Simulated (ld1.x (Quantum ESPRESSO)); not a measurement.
# Hafnium: generating and testing a PAW potential

Aim: build the potential from the settings below, then test how well it stands in for the atom: other configurations, scattering, ghost states and the plane-wave cutoff that it needs.

Method: ld1.x (Quantum ESPRESSO) 7.5, PBEsol, scalar-relativistic.

### 1 The design

Typed settings, in words:

* element: hafnium (Hf, Z = 72)
* type: PAW
* frozen core: [Kr] 4d10 4f14
* valence charge: 12
* reference configuration: 5s2 5p6 5d2 6s1 6p1
* partial waves: 5s (bound): rcut 1.45, rcutus 1.60 bohr; 6s (bound): rcut 1.45, rcutus 1.60 bohr; 5p (bound): rcut 2.15, rcutus 2.70 bohr; 6p (bound): rcut 2.15, rcutus 2.70 bohr; 5d (bound): rcut 2.20, rcutus 3.05 bohr; 5d channel at 0.1 Ry: rcut 2.20, rcutus 3.05 bohr
* local potential: all-electron potential smoothed inside 1.45 bohr (lloc = -2)
* core correction: Bessel-smoothed model core inside 0.80 bohr
* augmentation charge: PSQ, inside the norm-conserving radii

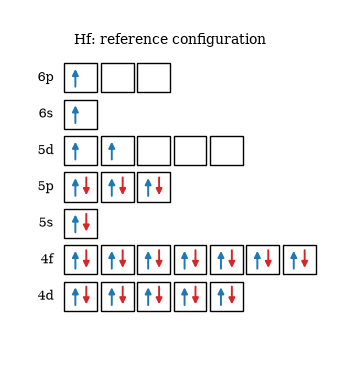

The outer shells as boxes. The arrows follow Hund's rule for the drawing; the calculation itself is spin-unpolarised.

An earlier all-electron run gives the scale for the radii.

All-electron outer shells of the reference configuration (PBEsol, scalar-relativistic, ld1.x):

```
shell  level (eV)  outermost node (bohr)  outermost maximum (bohr)
   4d     -207.99                   0.23                      0.47
   5s      -68.53                   0.55                      1.01
   5p      -37.07                   0.60                      1.16
   4f      -18.34                      –                      0.45
   6s       -6.03                   1.36                      2.85
   5d       -3.91                   0.67                      1.67
   6p       -2.06                   1.65                      3.95
```

### 2 Generation

File Hf.in:

```
 &input
   title='Hf', zed=72., rel=1, dft='PBESOL', iswitch=3,
   config='[Xe] 4f14 5d2 6s1 6p1',
   nld=3, rlderiv=3.30, eminld=-7.0, emaxld=5.0, deld=0.02
 /
 &inputp
   pseudotype=3, lpaw=.true., tm=.true., lloc=-2, rcloc=1.45,
   nlcc=.true., new_core_ps=.true., rcore=0.80,
   which_augfun='PSQ', rmatch_augfun_nc=.true.,
   file_pseudopw='Hf.UPF', file_wfcaegen='ae.wfc', file_wfcncgen='nc.wfc', file_beta='beta', file_chi='chi', file_wfcusgen='us.wfc'
 /
6
5S  1  0   2.00   0.00  1.45  1.60  0.0
6S  2  0   1.00   0.00  1.45  1.60  0.0
5P  2  1   6.00   0.00  2.15  2.70  0.0
6P  3  1   1.00   0.00  2.15  2.70  0.0
5D  3  2   2.00   0.00  2.20  3.05  0.0
5D  3  2   0.00   0.10  2.20  3.05  0.0
 &test
   configts(1)='5s2 5p6 5d2 6s1 6p1'
 /
```

Command:

```console
ld1.x < Hf.in > Hf.out
```

Output in Hf.out (without the banner and most projector matrices):

```text
     Program LD1 v.7.5
     --------------------------- All-electron run ----------------------------

     Hf
     scalar relativistic calculation

     atomic number is 72.00
     dft =PBESOL   lsd =0 sic =0 latt =0  beta=0.20 tr2=1.0E-14
     Exchange-correlation= PBESOL
                           (   1   4  10   8   0   0   0)
     mesh =1271 r(mesh) =  99.31870 a.u. xmin = -7.00 dx = 0.01250
     1 Ry =  13.60569312 eV, c = 137.03599908

     n l     nl                  e(Ry)          e(Ha)          e(eV)
     1 0     1S 1( 2.00)     -4796.9038     -2398.4519    -65265.2014
     2 0     2S 1( 2.00)      -820.4707      -410.2353    -11163.0725
     2 1     2P 1( 6.00)      -720.4837      -360.2418     -9802.6796
     3 0     3S 1( 2.00)      -187.0131       -93.5065     -2544.4427
     3 1     3P 1( 6.00)      -157.1485       -78.5742     -2138.1141
     4 0     4S 1( 2.00)       -37.7403       -18.8702      -513.4831
     4 1     4P 1( 6.00)       -27.9427       -13.9713      -380.1792
     3 2     3D 1(10.00)      -121.7990       -60.8995     -1657.1604
     5 0     5S 1( 2.00)        -5.0365        -2.5183       -68.5256
     5 1     5P 1( 6.00)        -2.7244        -1.3622       -37.0674
     4 2     4D 1(10.00)       -15.2870        -7.6435      -207.9903
     4 3     4F 1(14.00)        -1.3478        -0.6739       -18.3379
     5 2     5D 1( 2.00)        -0.2873        -0.1436        -3.9085
     6 0     6S 1( 1.00)        -0.4430        -0.2215        -6.0271
     6 1     6P 1( 1.00)        -0.1516        -0.0758        -2.0630

     final scf error:  2.3E-15 reached in  26 iterations

     Etot =  -30147.043629 Ry,  -15073.521815 Ha, -410171.424187 eV

     Ekin =   33033.641590 Ry,   16516.820795 Ha,  449445.590210 eV
     Encl =  -74378.805356 Ry,  -37189.402678 Ha,-1011975.200522 eV
     Eh   =   11804.051607 Ry,    5902.025804 Ha,  160602.303773 eV
     Exc  =    -605.931471 Ry,    -302.965735 Ha,   -8244.117647 eV

     normalization and overlap integrals

     s(1S/1S) =  1.000000  <r> =   0.0190  <r2> =    0.0005  r(max) =   0.0120
     s(2S/2S) =  1.000000  <r> =   0.0804  <r2> =    0.0076  r(max) =   0.0679
     s(2P/2P) =  1.000000  <r> =   0.0717  <r2> =    0.0063  r(max) =   0.0556
     s(3S/3S) =  1.000000  <r> =   0.2087  <r2> =    0.0498  r(max) =   0.1917
     s(3P/3P) =  1.000000  <r> =   0.2086  <r2> =    0.0504  r(max) =   0.1893
     s(4S/4S) =  1.000000  <r> =   0.4683  <r2> =    0.2477  r(max) =   0.4375
     s(4P/4P) =  1.000000  <r> =   0.4978  <r2> =    0.2820  r(max) =   0.4599
     s(3D/3D) =  1.000000  <r> =   0.1890  <r2> =    0.0419  r(max) =   0.1550
     s(5S/5S) =  1.000000  <r> =   1.1346  <r2> =    1.4489  r(max) =   1.0109
     s(5P/5P) =  1.000000  <r> =   1.3409  <r2> =    2.0455  r(max) =   1.1599
     s(4D/4D) =  1.000000  <r> =   0.5353  <r2> =    0.3325  r(max) =   0.4716
     s(4F/4F) =  1.000000  <r> =   0.6771  <r2> =    0.5947  r(max) =   0.4542
     s(5D/5D) =  1.000000  <r> =   2.3987  <r2> =    7.1208  r(max) =   1.6667
     s(6S/6S) =  1.000000  <r> =   3.3732  <r2> =   12.9495  r(max) =   2.8529
     s(6P/6P) =  1.000000  <r> =   4.8184  <r2> =   26.8292  r(max) =   3.9485

     ------------------------ End of All-electron run ------------------------

     --------------------- Generating PAW atomic setup --------------------

      Generating local potential from pseudized AE potential:
      Matching radius rcloc =   1.4500
      Enforcing V''(0)=0 (lloc=-2)

      Local pseudo, rcloc= 1.453 Estimated cut-off energy=    15.03 Ry

      Computing core charge for nlcc:

       r > 0.81 : true rho core
      Core charge pseudized with two Bessel functions
      Integrated core pseudo-charge :  34.40
      Wfc-us  5S rcutus= 1.605  Estimated cut-off energy=    20.66 Ry
      Wfc-us  6S rcutus= 1.605  Estimated cut-off energy=    39.57 Ry
      Wfc-us  5P rcutus= 2.714  Estimated cut-off energy=    12.09 Ry
      Wfc-us  6P rcutus= 2.714  Estimated cut-off energy=     9.25 Ry
      Wfc-us  5D rcutus= 3.075  Estimated cut-off energy=    12.29 Ry
      Wfc-us  5D rcutus= 3.075  Estimated cut-off energy=    16.96 Ry

     Required augmentation: PSQ   radius:    3.050000

     Q pseudized with Bessel functions
     Expected ecutrho=     162.5122 due to l1=  0   l2=  2

     Estimated PAW energy = -686.262692 Ryd

     The PAW screened D coefficients
     7.62923     2.46089     0.00000     0.00000     0.00000     0.00000
     2.46089     0.78796     0.00000     0.00000     0.00000     0.00000
     0.00000     0.00000    -1.59428    -0.30500     0.00000     0.00000
     0.00000     0.00000    -0.30500     0.05672     0.00000     0.00000
     0.00000     0.00000     0.00000     0.00000    -0.15925    -0.05544
     0.00000     0.00000     0.00000     0.00000    -0.05544    -0.01057

     The PAW descreened D coefficients (US)
    -0.79868    -0.54880     0.00000     0.00000     0.00000     0.00000
    -0.54880    -0.29736     0.00000     0.00000     0.00000     0.00000
     0.00000     0.00000     3.44027     1.11129     0.00000     0.00000
     0.00000     0.00000     1.11129     0.36025     0.00000     0.00000
     0.00000     0.00000     0.00000     0.00000     1.38077     0.99448
     0.00000     0.00000     0.00000     0.00000     0.99448     0.70787

     ------------------- End of pseudopotential generation -------------------

     [... the all-electron block is printed once more ...]


     Computing logarithmic derivative in   3.29400
     Computing logarithmic derivative in   3.29400
     Computing the partial wave expansion
     R is outside the sphere for l=    0 j= 0.00
     R is outside the sphere for l=    0 j= 0.00
     R is outside the sphere for l=    1 j= 0.00
     R is outside the sphere for l=    1 j= 0.00
     R is outside the sphere for l=    2 j= 0.00
     R is outside the sphere for l=    2 j= 0.00

     ---------------------- Testing the pseudopotential ----------------------

     Hf
     scalar relativistic calculation

     atomic number is 72.00   valence charge is 12.00
     dft = SLA  PW   PSX  PSC   lsd =0 sic =0 latt =0  beta=0.20 tr2=1.0E-14
     mesh =1271 r(mesh) =  99.31870 xmin = -7.00 dx = 0.01250

     n l     nl             e AE (Ry)        e PS (Ry)    De AE-PS (Ry)
     1 0     5S   1( 2.00)       -5.03654       -5.03649       -0.00005
     2 1     5P   1( 6.00)       -2.72440       -2.72437       -0.00004
     3 2     5D   1( 2.00)       -0.28727       -0.28725       -0.00001
     2 0     6S   1( 1.00)       -0.44299       -0.44298       -0.00001
     3 1     6P   1( 1.00)       -0.15163       -0.15163       -0.00000

     eps = 1.0E-15  iter =  6

     Etot =  -30147.043629 Ry,  -15073.521815 Ha, -410171.424187 eV
     Etotps =  -686.262681 Ry,    -343.131341 Ha,   -9337.079445 eV

     Ekin =     199.824926 Ry,      99.912463 Ha,    2718.756617 eV
     Encl =    -354.055437 Ry,    -177.027719 Ha,   -4817.169625 eV
     Ehrt =      73.899486 Ry,      36.949743 Ha,    1005.453732 eV
     Ecxc =    -605.931656 Ry,    -302.965828 Ha,   -8244.120170 eV
     (Ecc =    -133.292780 Ry,     -66.646390 Ha,   -1813.540656 eV)

     ---------------------- End of pseudopotential test ----------------------
```

Run time: 2.7 s. Hardware: 1 thread of Neoverse-V1, shared host. (Generation and the later configuration tests together.)

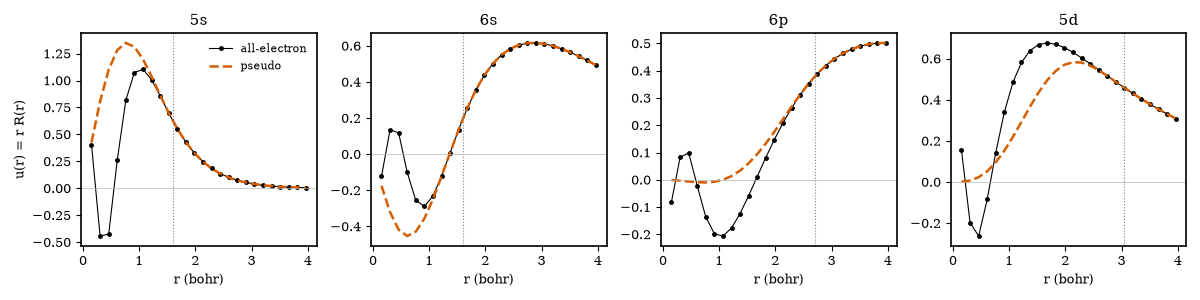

Bound waves of the atom and their pseudo partners (5s, 6s, 6p, 5d), with the matching radii dotted. The curves join 26 sampled radii, too few to resolve the innermost nodes.

(Part 1 of 2 ends here.)
